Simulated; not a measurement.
A series of calculations on BH₃SOCl₂

**1. Relaxation**

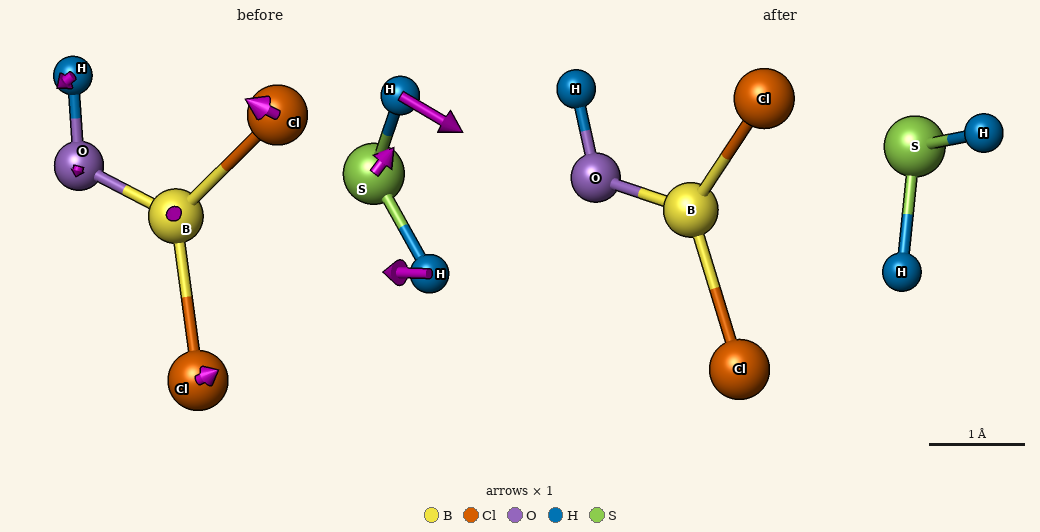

The structure of BH₃SOCl₂ before (left) and after (right) a relaxation, at one scale. The purple arrows give the displacements, at their true length.

A ball-and-stick model, seen at a tilt.

The run was meant to prepare an end point of a later path (reaction) calculation, from a guessed geometry; whether the relaxed structure still is that end point isn't judged here.

These are results of RKS BHLYP-D4/def2-SVP, not measurements.

Input file:
```yaml
crystal:
  periodic: [false, false, false]
  atoms:
    - { symbol: B, position_ang: [0.101219, -0.38395, 0.006433] }
    - { symbol: Cl, position_ang: [-0.064655, -0.835154, 1.772607] }
    - { symbol: Cl, position_ang: [1.687485, -0.410499, -0.723028] }
    - { symbol: O, position_ang: [-0.981804, -0.188941, -0.726608] }
    - { symbol: H, position_ang: [-1.801624, -0.239819, -0.240043] }
    - { symbol: S, position_ang: [0.351003, 2.53996, 0.990882] }
    - { symbol: H, position_ang: [1.643937, 2.198157, 1.093021] }
    - { symbol: H, position_ang: [-0.004361, 1.725745, 2.038635] }
basis:
  gaussian: { orbitals: def2-SVP }
hamiltonian:
  xc: { name: BHLYP }
  dispersion: d4
relax:
  f_tol: 0.03
  max_steps: 50
```

Launched with:
```bash
dft run input.yaml --threads 2 --pin off --max-ram 3072MiB --backend cpu --events-out ev --progress --plain --runs-dir out
```

### What changed between the two?

The energy falls by 0.132 eV in 18 accepted moves (22 points after the start). Largest force component: 0.88 eV/Å at the start, 0.016 eV/Å at the end. The line search rejected the trial steps at points 5, 10, 12, 19 of the run, counted from 0. The forces were under the threshold at step 18 (counted from 0), but the run went on from there. The largest move after the best rigid fit is that of H8, 0.78 Å. By element the largest moves are H 0.78 Å, Cl 0.43 Å, S 0.36 Å, B 0.17 Å, O 0.13 Å. Some distances before and after: B1–Cl2 1.830 → 1.766 Å, S6–H8 1.374 → 1.340 Å, B1–Cl3 1.746 → 1.757 Å, B1–O4 1.322 → 1.326 Å. Bond angles that change, for instance: Cl3–B1–O4 121.0° → 118.8°, Cl2–B1–O4 119.8° → 121.8°. The run took 95 s on 2 threads of Intel(R) Xeon(R) Platinum 8259CL CPU @ 2.50GHz (Skylake/Cascade Lake), on a shared host, peak memory 0.24 GiB.

Limits of the set-up: the start holds two separate molecules, 2.6 Å apart at their closest, whose relative position is a soft coordinate.

**2. Relaxation**

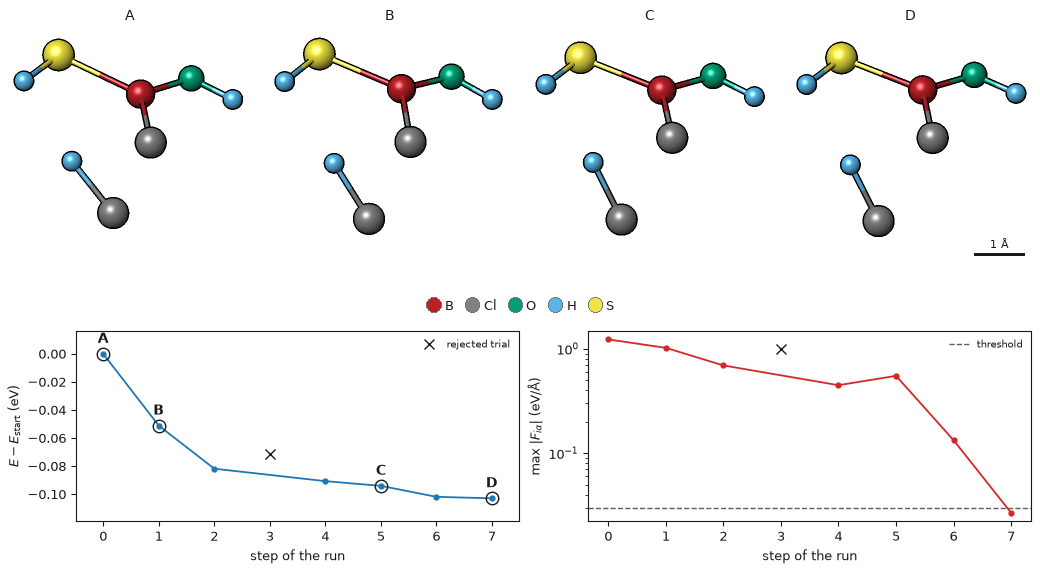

Frames of a relaxation of BH3SOCl2, marked on the history of the run. The picture is a ball-and-stick view, seen from a free direction.

The run was meant to prepare an end point of a later path (reaction) calculation, from a guessed geometry; whether the relaxed structure still is that end point isn't judged here.

Level of theory: RKS BHLYP-D4/def2-SVP.

Input
```yaml
crystal:
  periodic: [false, false, false]
  atoms:
    - { symbol: B, position_ang: [0.097619, 0.565241, -0.178221] }
    - { symbol: Cl, position_ang: [-0.135416, -0.547578, 2.674062] }
    - { symbol: Cl, position_ang: [1.472902, -0.444197, -0.638285] }
    - { symbol: O, position_ang: [-1.162183, 0.185787, -0.368697] }
    - { symbol: H, position_ang: [-1.274702, -0.711913, -0.6754] }
    - { symbol: S, position_ang: [0.350584, 2.303277, 0.449516] }
    - { symbol: H, position_ang: [1.693342, 2.286338, 0.451521] }
    - { symbol: H, position_ang: [-0.110946, 0.768544, 2.497405] }
basis:
  gaussian: { orbitals: def2-SVP }
hamiltonian:
  xc: { name: BHLYP }
  dispersion: d4
relax:
  f_tol: 0.03
  max_steps: 50
```

Command:
```bash
dft run input.yaml --threads 2 --pin off --max-ram 3072MiB --backend cpu --events-out ev --progress --plain --runs-dir out
```

**What happens along the run?**

Cl2 moves most after the best rigid fit: 0.41 Å. Largest moves by element: Cl 0.41 Å, H 0.18 Å, O 0.11 Å, B 0.11 Å, S 0.09 Å. Near-neighbour distances that change, for instance: B1–S6 1.865 → 1.818 Å, Cl2–H8 1.328 → 1.286 Å. After 6 accepted moves (7 points after the start) the energy has fallen by 0.103 eV. The largest force component goes from 1.2 to 0.027 eV/Å. The line search rejected the trial step at point 3 of the run, counted from 0. From step 0 to 1: Cl2 moves most (0.20 Å), energy −0.051 eV. From step 1 to 5: Cl2 moves most (0.17 Å), energy −0.043 eV. From step 5 to 7: H5 moves most (0.09 Å), energy −0.009 eV.

| step | E − E(0), eV | largest force component, eV/Å | note |
| --- | --- | --- | --- |
| 0 | 0.0000 | 1.2306 |  |
| 1 | -0.0511 | 1.0217 |  |
| 2 | -0.0818 | 0.6935 |  |
| 3 | -0.0710 | 0.9905 | rejected |
| 4 | -0.0906 | 0.4485 |  |
| 5 | -0.0940 | 0.5515 |  |
| 6 | -0.1018 | 0.1335 |  |
| 7 | -0.1029 | 0.0269 |  |

Limits of the set-up: the start holds two separate molecules, 2.6 Å apart at their closest, whose relative position is a soft coordinate.

**3. Path**

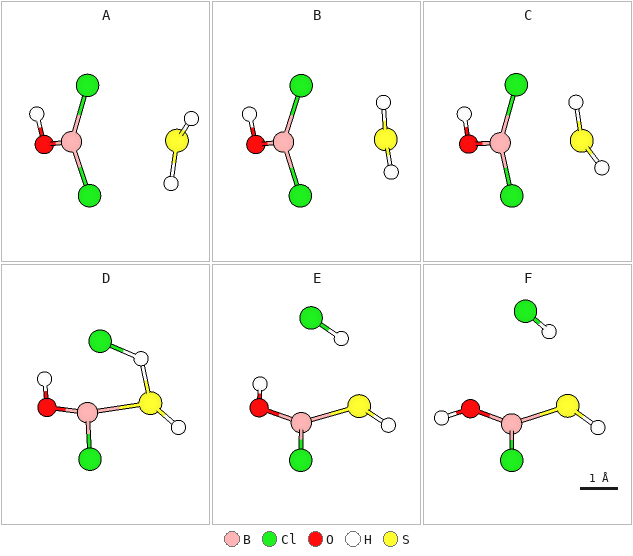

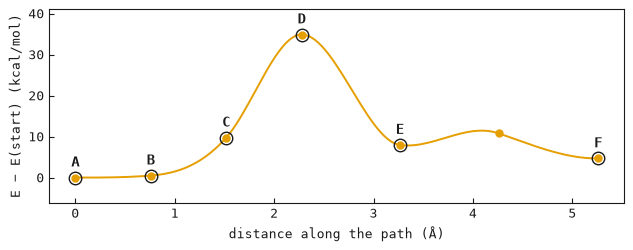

A nudged-elastic-band calculation for BH3SOCl2, made up at the start of BHOCl2 and H2S. Images are numbered from 0 (start) to 6 (end). Frames A to F are images 0, 1, 2, 3, 4, 6. The picture is a ball-and-stick view, seen at a tilt.

Level of theory: RKS BHLYP-D4/def2-SVP. Settings: 5 movable images; climbing image; force threshold 0.05 eV/Å; iteration limit 60; starting path through a guess of the saddle point.

Question: Read off the barrier and say what moves.

Answer: Forward barrier 34.9 kcal/mol, backward barrier 30.2 kcal/mol, with image 3 at the top; the reaction energy is +4.7 kcal/mol. The profile has 2 maxima (images 3, 5) with a dip at image 4 (+7.9 kcal/mol), so the process runs in steps. The path has more than one stage, and so few images may leave a stage unresolved. Breaking: B–Cl (1.77 → 3.51 Å), H–S (1.34 → 2.56 Å). Forming: B–S (3.42 → 1.82 Å), Cl–H (3.31 → 1.29 Å). The band converged in 29 iterations. The largest component of the band force went from 14 to 0.039 eV/Å. The climbing image converged on the top of the path. Its vibrational analysis gives one imaginary mode (1059i cm⁻¹), as a transition state must have.

Limits of the set-up: the start holds two separate molecules, 3.0 Å apart at their closest, whose relative position is a soft coordinate.

The run took 8 min on 2 threads of Intel(R) Xeon(R) Platinum 8259CL CPU @ 2.50GHz (Skylake/Cascade Lake), on a shared host, peak memory 0.26 GiB.
